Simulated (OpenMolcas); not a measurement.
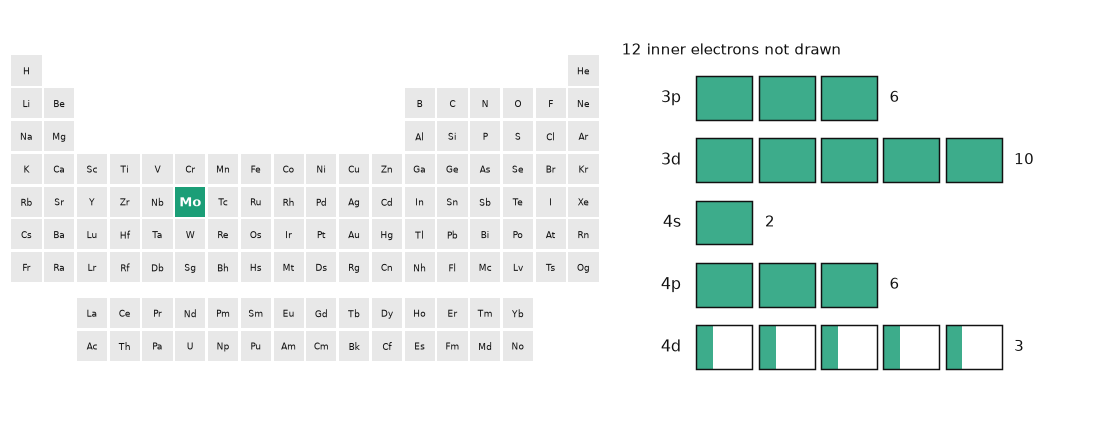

Left, the place of molybdenum in the periodic table; right, the outer shells of the leading configuration of the lowest level: a box for each of the 2l + 1 orbitals, shaded by the share of the shell that is filled, with the electron count at the right.

Multiconfigurational calculation: Mo³⁺ complex (part 1 of 2)

Mo³⁺ with 6 ligands (Br; octahedron, 2.765 Å), embedded in Cs2NaYBr6 by model potentials and point charges, whose field is part of the energies. Computed at this level: state-averaged CASSCF, active space 3 electrons in the shell 4d, basis ANO-RCC-VTZP on the metal and ANO-RCC-VDZP on the ligands, DKH2 scalar Hamiltonian, spin-orbit coupling by RASSI with atomic mean-field integrals (OpenMolcas).

**Input file**
```
&GATEWAY
Basis set
Mo.ANO-RCC-VTZP.
Mo1 0.0 0.0 0.0 Angstrom
End of basis
Basis set
Br.ANO-RCC-VDZP.
L1 2.765000 0.000000 0.000000 Angstrom
L2 0.000000 2.765000 0.000000 Angstrom
L3 0.000000 0.000000 2.765000 Angstrom
End of basis
Basis set
Cs.EMB-AIMP.Al-Abdalla.0s.0s.ECP.Cs2NaYBr6.
PseudoCharge
* 4 symmetry-unique lattice sites within 7.6 angstrom
End of basis
Basis set
Na.EMB-AIMP.Al-Abdalla.0s.0s.ECP.Cs2NaYBr6.
PseudoCharge
* 3 symmetry-unique lattice sites within 7.6 angstrom
End of basis
Basis set
Br.EMB-AIMP.Al-Abdalla.0s.0s.ECP.Cs2NaYBr6.
PseudoCharge
* 12 symmetry-unique lattice sites within 7.6 angstrom
End of basis
Symmetry
XYZ
AngMom=0.0 0.0 0.0
AMFI
RICD
XField
1570 Angstrom 0
* Evjen-weighted lattice charges
&SEWARD
&RASSCF
FileOrb=start.orb
Symmetry=1
Spin=4
nActEl=3 0 0
Inactive=63 63
Ras2=5 0
CIRoot=10 10 1
SDav=10
CIMx=300
Iter=150 100
PrWF=0.3
OrbListing=Nothing
MaxOrb=0
LevShft=1.0
>>> COPY $Project.JobIph JOB001
&RASSCF
FileOrb=start.orb
Symmetry=1
Spin=2
nActEl=3 0 0
Inactive=63 63
Ras2=5 0
CIRoot=40 40 1
SDav=40
CIMx=300
Iter=150 100
PrWF=0.3
OrbListing=Nothing
MaxOrb=0
LevShft=1.0
>>> COPY $Project.JobIph JOB002
&RASSI
NrOfJobIphs=2 10 40
1 2 3 4 5 6 7 8 9 10
1 2 3 4 5 6 7 8 9 10 11 12 13 14 15 16 17 18 19 20 21 22 23 24 25 26 27
28 29 30 31 32 33 34 35 36 37 38 39 40
IphNames
JOB001
JOB002
EJob
SpinOrbit
DIPRint=1.0
SOCoupling=1000.0
Subsets=2
Property=9
'ANGMOM' 1 'ANGMOM' 2 'ANGMOM' 3 'MLTPL  1' 1 'MLTPL  1' 2 'MLTPL  1' 3
'AMFI' 1 'AMFI' 2 'AMFI' 3
SOProperty=3
'ANGMOM' 1 'ANGMOM' 2 'ANGMOM' 3
```

The file start.orb holds starting orbitals from an earlier step. A driver script formed the levels outside the program, from RASSI's spin-orbit matrix and the active-space energies, averaged over the components of each term or state.

Run as:
```bash
OMP_NUM_THREADS=1 MOLCAS_MEM=2457 MOLCAS_PROJECT=a pymolcas a.inp > a.log  # once for each step of the input, in one work folder
```

**Log (extracts)**
```
--- SEWARD ---
Basis set label: MO.ANO-RCC...7S6P4D2F1G.

      Electronic valence basis set:
      ------------------
      Associated Effective Charge  42.000000 au
      Associated Actual Charge     42.000000 au
      Nuclear Model: Point charge

      Shell  nPrim  nBasis  Cartesian Spherical Contaminant
         s      21       7        X
         p      18       6        X
         d      13       4                 X
         f       6       2                 X
         g       4       1                 X
                  Relativistic Douglas-Kroll-Hess integrals:
                    - DKH order of Hamiltonian: 2
                    - DKH order of Properties : 0
                  Atomic mean-field integrals
--- RASSCF ---
Wave function specifications:
      -----------------------------

      Number of closed shell electrons         252
      Number of electrons in active shells       3
      Max number of holes in RAS1 space          0
      Max nr of electrons in RAS3 space          0
      Number of inactive orbitals              126
      Number of active orbitals                  5
      Number of secondary orbitals              99
      Spin quantum number                      1.5
      State symmetry                             1
Orbital specifications:
      -----------------------

      Symmetry species                           1   2
                                                ag  au
      Frozen orbitals                            0   0
      Inactive orbitals                         63  63
      Active orbitals                            5   0
      RAS1 orbitals                              0   0
      RAS2 orbitals                              5   0
      RAS3 orbitals                              0   0
      Secondary orbitals                        49  50
      Deleted orbitals                           0   0
      Number of basis functions                117 113
      Number of CSFs                            10
      Number of root(s) required                10
      Iter CI   SX   CI       RASSCF       Energy    max ROT     max BLB   max BLB  Level Ln srch  Step   QN
          iter iter root      energy       change     param      element    value   shift minimum  type update
 Nr of preliminary CI iterations:   1
      Total energies have been shifted. Add               -19000.00 au
        1   1   16    0  -672.01115156    0.00E+00  -8.31E-02   16  71 2  2.04E-01*  1.10   0.00    SX    NO
        2   1   16    0  -672.41553589   -4.04E-01* -7.06E-02   58  66 1  1.15E-01*  0.90   0.00    SX    NO
        3   1   16    0  -672.53591996   -1.20E-01* -4.75E-02   58  66 1  7.34E-02*  0.78   0.00    SX    NO
        4   1   15    0  -672.57072686   -3.48E-02*  2.84E-02   58  66 1  4.33E-02*  0.73   0.00    SX    NO
        5   1   14    0  -672.58226226   -1.15E-02*  3.31E-02   58  66 1  2.68E-02*  0.71   2.37    LS   YES
        6   1   15    0  -672.58807774   -5.82E-03*  1.07E-02   65  71 1 -7.41E-03*  0.72   1.18    QN   YES
        7   1   14    0  -672.58944926   -1.37E-03*  6.40E-03    9  90 1  4.42E-03*  0.71   1.62    LS   YES
        8   1   14    0  -672.58968310   -2.34E-04* -1.35E-03    8  82 2 -5.48E-03*  0.71   1.04    QN   YES
        9   1   12    0  -672.58985430   -1.71E-04* -6.67E-04   16  69 1 -1.39E-03*  0.71   1.50    LS   YES
       10   1   12    0  -672.58987559   -2.13E-05* -9.00E-04    9  90 1 -2.70E-03*  0.71   1.01    QN   YES
       11   1   11    0  -672.58989643   -2.08E-05* -6.65E-04   58  66 1  7.37E-04*  0.71   1.74    LS   YES
       12   1   11    0  -672.58990103   -4.60E-06* -6.76E-04    6  72 1 -1.22E-03*  0.71   1.01    QN   YES
       13   1   10    0  -672.58990578   -4.75E-06* -3.57E-04    9  86 2  3.76E-04*  0.71   1.40    QN   YES
       14   1    9    0  -672.58990705   -1.27E-06* -1.96E-04    6  72 1  1.32E-04*  0.71   1.34    QN   YES
       15   1    8    0  -672.58990732   -2.66E-07* -1.15E-04    8  85 2 -7.85E-05   0.71   1.59    LS   YES
       16   1    9    0  -672.58990733   -6.95E-09   4.19E-05    8  85 2 -1.14E-04*  0.71   0.52    QN   YES
       17   1    8    0  -672.58990738   -5.85E-08* -3.08E-05   16  69 1  4.31E-05   0.71   1.21    QN   YES
       18   1    7    0  -672.58990738    2.22E-10   8.23E-06   16  69 1  1.34E-05   0.71   0.30    QN   YES
      Convergence after 18 iterations
       19   1    7    0  -672.58990738    3.18E-09   8.23E-06    7  84 2  8.75E-06   0.71   0.30    QN   YES
      Natural orbitals and occupation numbers for root  1
      sym 1:   1.000000   1.000000   0.000000   1.000000   0.000000
      Natural orbitals and occupation numbers for root  2
      sym 1:   1.000000   0.000648   0.999352   0.999352   0.000648
      Natural orbitals and occupation numbers for root  3
      sym 1:   0.068049   1.000000   0.068049   0.931951   0.931951
::    RASSCF root number  1 Total energy: -19672.67900715
::    RASSCF root number  2 Total energy: -19672.61646279
::    RASSCF root number  3 Total energy: -19672.61646279
::    RASSCF root number  4 Total energy: -19672.61646279
::    RASSCF root number  5 Total energy: -19672.58779295
::    RASSCF root number  6 Total energy: -19672.58779295
::    RASSCF root number  7 Total energy: -19672.58779295
::    RASSCF root number  8 Total energy: -19672.53576648
::    RASSCF root number  9 Total energy: -19672.53576648
::    RASSCF root number 10 Total energy: -19672.53576648
--- RASSCF ---
Wave function specifications:
      -----------------------------

      Number of closed shell electrons         252
      Number of electrons in active shells       3
      Max number of holes in RAS1 space          0
      Max nr of electrons in RAS3 space          0
      Number of inactive orbitals              126
      Number of active orbitals                  5
      Number of secondary orbitals              99
      Spin quantum number                      0.5
      State symmetry                             1
Orbital specifications:
      -----------------------

      Symmetry species                           1   2
                                                ag  au
      Frozen orbitals                            0   0
      Inactive orbitals                         63  63
      Active orbitals                            5   0
      RAS1 orbitals                              0   0
      RAS2 orbitals                              5   0
      RAS3 orbitals                              0   0
      Secondary orbitals                        49  50
      Deleted orbitals                           0   0
      Number of basis functions                117 113
      Number of CSFs                            40
      Number of root(s) required                40
      Iter CI   SX   CI       RASSCF       Energy    max ROT     max BLB   max BLB  Level Ln srch  Step   QN
          iter iter root      energy       change     param      element    value   shift minimum  type update
 Nr of preliminary CI iterations:   1
      Total energies have been shifted. Add               -19000.00 au
        1   1   10    0  -672.51958340    0.00E+00  -9.87E-03   65  71 1 -8.11E-03*  0.71   0.00    SX    NO
        2   1   10    0  -672.52044448   -8.61E-04*  4.89E-03   56  68 1 -6.00E-03*  0.72   0.00    SX    NO
        3   1    9    0  -672.52076045   -3.16E-04*  3.01E-03   56  68 1 -4.09E-03*  0.71   0.00    SX    NO
        4   1    9    0  -672.52089209   -1.32E-04*  1.87E-03   56  68 1 -2.90E-03*  0.71   0.00    SX    NO
        5   1    9    0  -672.52094966   -5.76E-05*  2.76E-03   56  68 1 -2.01E-03*  0.71   2.50    LS   YES
        6   1    8    0  -672.52099273   -4.31E-05* -1.18E-03   56  68 1 -6.92E-04*  0.71   1.36    QN   YES
        7   1    8    0  -672.52099731   -4.58E-06*  2.27E-04   55  69 1 -3.13E-04*  0.71   1.14    QN   YES
        8   1    7    0  -672.52099783   -5.10E-07*  1.72E-04   55  69 1 -1.99E-04*  0.71   1.76    LS   YES
        9   1    7    0  -672.52099794   -1.19E-07*  1.14E-04   55  69 1 -1.12E-04*  0.71   1.05    QN   YES
       10   1    6    0  -672.52099801   -6.76E-08*  1.71E-04   55  69 1 -5.62E-05   0.71   2.50    LS   YES
       11   1    7    0  -672.52099794    6.68E-08*  9.87E-05   49  83 2 -7.40E-05   0.71   0.18    LS   YES
       12   1    6    0  -672.52099800   -6.00E-08* -3.81E-05   49  83 2 -4.11E-05   0.71   1.27    QN   YES
       13   1    5    0  -672.52099801   -5.02E-09  -5.71E-05   55  69 1 -2.40E-05   0.71   2.50    LS   YES
      Convergence after 13 iterations
       14   1    5    0  -672.52099800    1.12E-08* -5.71E-05   36  90 1 -5.25E-05   0.71   2.50    LS   YES
      Natural orbitals and occupation numbers for root  1
      sym 1:   0.969307   1.005469   0.030045   0.988410   0.006770
      Natural orbitals and occupation numbers for root  2
      sym 1:   1.006150   0.969988   0.006770   0.987047   0.030045
      Natural orbitals and occupation numbers for root  3
      sym 1:   0.996007   0.975963   0.019797   0.996006   0.012228
::    RASSCF root number  1 Total energy: -19672.61625788
::    RASSCF root number  2 Total energy: -19672.61625788
::    RASSCF root number  3 Total energy: -19672.61347335
::    RASSCF root number  4 Total energy: -19672.61347334
::    RASSCF root number  5 Total energy: -19672.61347334
::    RASSCF root number  6 Total energy: -19672.58685882
::    RASSCF root number  7 Total energy: -19672.58685882
::    RASSCF root number  8 Total energy: -19672.58685882
::    RASSCF root number  9 Total energy: -19672.56539778
::    RASSCF root number 10 Total energy: -19672.55959449
::    RASSCF root number 11 Total energy: -19672.55959449
::    RASSCF root number 12 Total energy: -19672.55959449
::    RASSCF root number 13 Total energy: -19672.55483394
::    RASSCF root number 14 Total energy: -19672.55483394
::    RASSCF root number 15 Total energy: -19672.55483394
::    RASSCF root number 16 Total energy: -19672.54714966
::    RASSCF root number 17 Total energy: -19672.54714966
::    RASSCF root number 18 Total energy: -19672.53777737
::    RASSCF root number 19 Total energy: -19672.53777737
::    RASSCF root number 20 Total energy: -19672.53777737
::    RASSCF root number 21 Total energy: -19672.51331339
::    RASSCF root number 22 Total energy: -19672.51331338
::    RASSCF root number 23 Total energy: -19672.51331338
::    RASSCF root number 24 Total energy: -19672.50650593
::    RASSCF root number 25 Total energy: -19672.49650985
::    RASSCF root number 26 Total energy: -19672.49650985
::    RASSCF root number 27 Total energy: -19672.49650985
::    RASSCF root number 28 Total energy: -19672.49009016
::    RASSCF root number 29 Total energy: -19672.49009016
::    RASSCF root number 30 Total energy: -19672.49009016
```

(Continued in part 2.) Outcome of the run: converged.

Time and hardware: the OpenMolcas run behind this (15 atoms in its input) took 2 min of wall time on one thread of Arm Neoverse V1. The host was shared, so the time is rough.
